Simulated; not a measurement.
# The band structure of In₂S₃

A single layer of In₂S₃ with a hexagonal cell, 6.4 Å from its lowest to its highest nuclei, with a = 3.928 Å in the plane. These bands were taken from a PBE calculation by the program (a plane-wave cutoff of 420 eV and 6 × 6 × 1 k-points). Dots are the computed points. Zero is the top of the valence band.

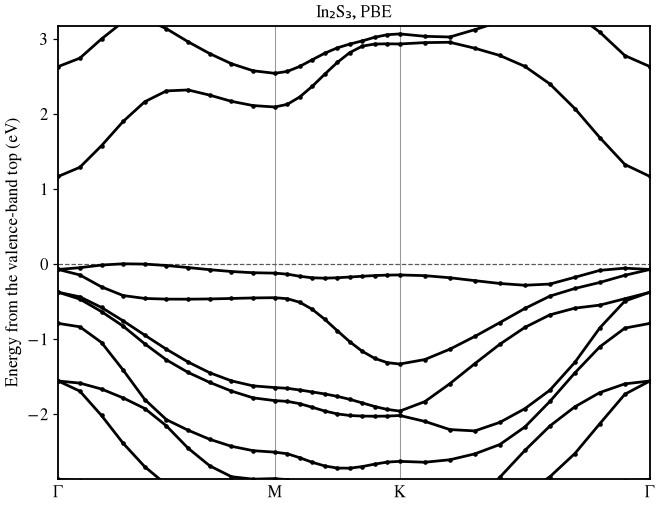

On the lines shown, the highest filled state is between Γ and M (about 30 % of the way from Γ), the lowest empty one at Γ. The gap between them is 1.16 eV and indirect; the smallest vertical gap is 1.24 eV, at Γ. PBE as a rule gives too small a gap, so the measured one is probably larger. Spin–orbit coupling is left out.

Measured cost: 2.8 s on 8 threads of Intel Xeon 6975P-C (Granite Rapids), shared host (SCF and bands, PBE, In2S3, 5 atoms, k-mesh 6×6×1, cutoff 420 eV).
